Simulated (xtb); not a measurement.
**C3H10AlSe+ (SMILES C[Se+](C)[CH2][AlH2]) at GFN0-xTB**

What is the vertical singlet–triplet gap of C3H10AlSe+ at GFN0-xTB? 

The calculation is run with xtb 6.7.1.

5 further runs of the same task are left out: 5 set aside as unsound or not needed.

## 1. The molecule

The species is C3H10AlSe+ (15 atoms), meant as a singlet with charge +1. SMILES: `C[Se+](C)[CH2][AlH2]`. Geometry: a GFN2-xTB relaxation, a rough one for these elements and not checked as a minimum. This is one conformer, not always the lowest.

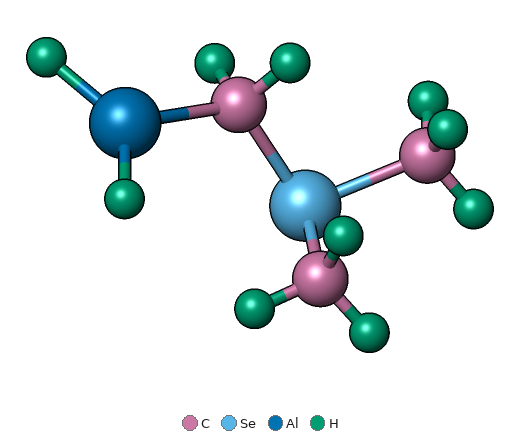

Viewed from a chosen angle; carbon pink, selenium blue, aluminium blue, hydrogen teal.

## 2. Energy and forces at GFN0-xTB

Input file .CHRG:

```
1
```

Input file .UHF:

```
0
```

Input file input.xyz:

```xyz
15

C     -1.434400    -0.137660     0.947870
Se    -0.109450    -1.156550    -0.027220
C      1.210330    -1.335920     1.387350
C      0.652220     0.292800    -1.076650
Al    -0.500580     1.597310    -2.173140
H     -0.977340     0.770990     1.338780
H     -2.236270     0.120760     0.256010
H     -1.833150    -0.746640     1.757900
H      2.133130    -1.724840     0.958690
H      0.833560    -2.046970     2.121180
H      1.386380    -0.368900     1.856460
H      1.309260    -0.192560    -1.821190
H      1.329800     0.828640    -0.393830
H      0.028930     1.938570    -3.569680
H     -1.792410     2.160970    -1.562550
```

Started as:

```bash
xtb --gfn 0 --grad --json -- input.xyz > input.out 2> xtb.err
```

Log:

```text
* xtb version 6.7.1
[...]
          :  # basis functions                  52          :
[...]
          :  # electrons                        30          :
[...]
 Zeroth order Hamiltonian       ...        0 min,  0.000 sec ( 11.669%)
[...]
         ::                     SUMMARY                     ::
         :::::::::::::::::::::::::::::::::::::::::::::::::::::
         :: total energy             -14.866787876455 Eh    ::
         :: gradient norm              0.026709484043 Eh/a0 ::
         :: HOMO-LUMO gap              4.743155708474 eV    ::
         ::.................................................::
         :: H0 energy                -16.339075848492 Eh    ::
         :: repulsion energy           0.184654995678 Eh    ::
         :: electrostat energy         1.291471421135 Eh    ::
         :: -> Gsolv                   0.000000000000 Eh    ::
         ::    -> Gsasa                0.000000000000 Eh    ::
         ::    -> Gshift               0.000000000000 Eh    ::
         :: dispersion energy         -0.003838444777 Eh    ::
         :: short-range corr.          0.000000000000 Eh    ::
         :: add. restraining           0.000000000000 Eh    ::
         :: total charge               1.000000000000 e     ::
         :::::::::::::::::::::::::::::::::::::::::::::::::::::
[...]
        15        2.0000           -0.4387968             -11.9403 (HOMO)
        16                         -0.2644890              -7.1971 (LUMO)
[...]
     #   Z          covCN         q      C6AA      α(0)
     1   6 C        3.744    -0.333    30.821     8.014
     2  34 Se       2.933     0.038   226.506    26.295
     3   6 C        3.743    -0.339    30.999     8.038
     4   6 C        3.639    -0.268    29.440     7.888
     5  13 Al       2.615     0.306   140.162    23.112
     6   1 H        0.925     0.173     1.246     1.746
     7   1 H        0.925     0.185     1.176     1.696
     8   1 H        0.925     0.205     1.074     1.621
     9   1 H        0.925     0.204     1.076     1.622
    10   1 H        0.925     0.208     1.059     1.609
    11   1 H        0.925     0.180     1.205     1.717
    12   1 H        0.923     0.176     1.227     1.732
    13   1 H        0.924     0.157     1.345     1.813
    14   1 H        0.884     0.063     2.178     2.310
[...]
     #   Z sym  total        # sym  WBO       # sym  WBO       # sym  WBO
 ---------------------------------------------------------------------------
     1   6 C    3.971 --     2 Se   0.987     8 H    0.976     6 H    0.974
                             7 H    0.967
     2  34 Se   2.999 --     4 C    1.014     1 C    0.987     3 C    0.984
     3   6 C    3.970 --     2 Se   0.984    11 H    0.977     9 H    0.977
                            10 H    0.975
     4   6 C    3.776 --     2 Se   1.014    13 H    0.929    12 H    0.923
                             5 Al   0.826
     5  13 Al   2.744 --    14 H    0.896    15 H    0.892     4 C    0.826
     6   1 H    0.974 --     1 C    0.974
     7   1 H    0.977 --     1 C    0.967
     8   1 H    0.980 --     1 C    0.976
     9   1 H    0.982 --     3 C    0.977
    10   1 H    0.980 --     3 C    0.975
[...]
          | TOTAL ENERGY              -14.866787876455 Eh   |
          | GRADIENT NORM               0.026709484043 Eh/α |
          | HOMO-LUMO GAP               4.743155708474 eV   |
           -------------------------------------------------
[...]
```

Standard error:

```text
normal termination of xtb
```

Wall time 0.021 s (1 thread of AMD EPYC 9R45 (Zen 5), shared host).

## 3. The triplet at the same level

Input file mol.xyz:

```xyz
15

C     -1.43440    -0.13766     0.94787
Se    -0.10945    -1.15655    -0.02722
C      1.21033    -1.33592     1.38735
C      0.65222     0.29280    -1.07665
Al    -0.50058     1.59731    -2.17314
H     -0.97734     0.77099     1.33878
H     -2.23627     0.12076     0.25601
H     -1.83315    -0.74664     1.75790
H      2.13313    -1.72484     0.95869
H      0.83356    -2.04697     2.12118
H      1.38638    -0.36890     1.85646
H      1.30926    -0.19256    -1.82119
H      1.32980     0.82864    -0.39383
H      0.02893     1.93857    -3.56968
H     -1.79241     2.16097    -1.56255
```

Started as:

```bash
xtb mol.xyz --gfn 0 --chrg 1 -u 2 --grad > xtb.out
```

Log:

```text
* xtb version 6.7.1
[...]
          :  # basis functions                  52          :
[...]
          :  # electrons                        30          :
[...]
 Zeroth order Hamiltonian       ...        0 min,  0.000 sec ( 11.544%)
[...]
         ::                     SUMMARY                     ::
         :::::::::::::::::::::::::::::::::::::::::::::::::::::
         :: total energy             -14.692575394113 Eh    ::
         :: gradient norm              0.069883250233 Eh/a0 ::
         :: HOMO-LUMO gap              0.774134597164 eV    ::
         ::.................................................::
         :: H0 energy                -16.164863366149 Eh    ::
         :: repulsion energy           0.184654995678 Eh    ::
         :: electrostat energy         1.291471421135 Eh    ::
         :: -> Gsolv                   0.000000000000 Eh    ::
         ::    -> Gsasa                0.000000000000 Eh    ::
         ::    -> Gshift               0.000000000000 Eh    ::
         :: dispersion energy         -0.003838444777 Eh    ::
         :: short-range corr.          0.000000000000 Eh    ::
         :: add. restraining           0.000000000000 Eh    ::
         :: total charge               1.000000000000 e     ::
         :::::::::::::::::::::::::::::::::::::::::::::::::::::
[...]
        16        1.0000           -0.2644890              -7.1971 (HOMO)
        17        0.0000           -0.2360401              -6.4230 (LUMO)
[...]
     #   Z          covCN         q      C6AA      α(0)
     1   6 C        3.744    -0.333    30.821     8.014
     2  34 Se       2.933     0.038   226.506    26.295
     3   6 C        3.743    -0.339    30.999     8.038
     4   6 C        3.639    -0.268    29.440     7.888
     5  13 Al       2.615     0.306   140.162    23.112
     6   1 H        0.925     0.173     1.246     1.746
     7   1 H        0.925     0.185     1.176     1.696
     8   1 H        0.925     0.205     1.074     1.621
     9   1 H        0.925     0.204     1.076     1.622
    10   1 H        0.925     0.208     1.059     1.609
    11   1 H        0.925     0.180     1.205     1.717
    12   1 H        0.923     0.176     1.227     1.732
    13   1 H        0.924     0.157     1.345     1.813
    14   1 H        0.884     0.063     2.178     2.310
[...]
     #   Z sym  total        # sym  WBO       # sym  WBO       # sym  WBO
 ---------------------------------------------------------------------------
     1   6 C    3.956 --     8 H    0.975     6 H    0.970     7 H    0.964
                             2 Se   0.899
     2  34 Se   3.073 --     4 C    0.995     3 C    0.938     1 C    0.899
                             5 Al   0.175
     3   6 C    3.941 --     9 H    0.978    11 H    0.975    10 H    0.971
                             2 Se   0.938
     4   6 C    3.435 --     2 Se   0.995    13 H    0.914    12 H    0.910
                             5 Al   0.468
     5  13 Al   2.655 --    15 H    0.888    14 H    0.886     4 C    0.468
                             2 Se   0.175
     6   1 H    0.974 --     1 C    0.970
     7   1 H    0.985 --     1 C    0.964
     8   1 H    0.988 --     1 C    0.975
[...]
          | TOTAL ENERGY              -14.692575394113 Eh   |
          | GRADIENT NORM               0.069883250233 Eh/α |
          | HOMO-LUMO GAP               0.774134597164 eV   |
           -------------------------------------------------
[...]
```

Standard error:

```text
normal termination of xtb
```

It took 0.021 s on 1 thread of AMD EPYC 9R45 (Zen 5), shared host.

## 4. Summary of results

Level: GFN0-xTB.

| quantity | value |
| --- | --- |
| singlet: total energy | -14.86679 Eh |
| singlet: HOMO energy | -11.94 eV |
| singlet: LUMO energy | -7.20 eV |
| singlet: HOMO–LUMO gap | 4.74 eV |
| singlet: dispersion energy | -10.08 kJ/mol |
| singlet: largest force on an atom | 0.977 eV/Å |
| singlet: mean polarisability (D4 model) | 91.6 bohr³ |
| triplet: total energy | -14.69258 Eh |
| triplet: HOMO energy (partly filled) | -7.20 eV |
| triplet: LUMO energy | -6.42 eV |
| triplet: dispersion energy | -10.08 kJ/mol |
| triplet: largest force on an atom | 2.652 eV/Å |
| triplet: mean polarisability (D4 model) | 91.6 bohr³ |
| vertical energy of the triplet above the singlet | 4.741 eV |

In words: The method runs without spin polarisation, so open shells lack the exchange term that lowers high spin: such gaps come out too high and can have the wrong sign. The largest force (singlet) is 0.98 eV/Å: the shape isn't a stationary point for this species at this level. At this shape the triplet lies 4.74 eV (457 kJ/mol) above the singlet.
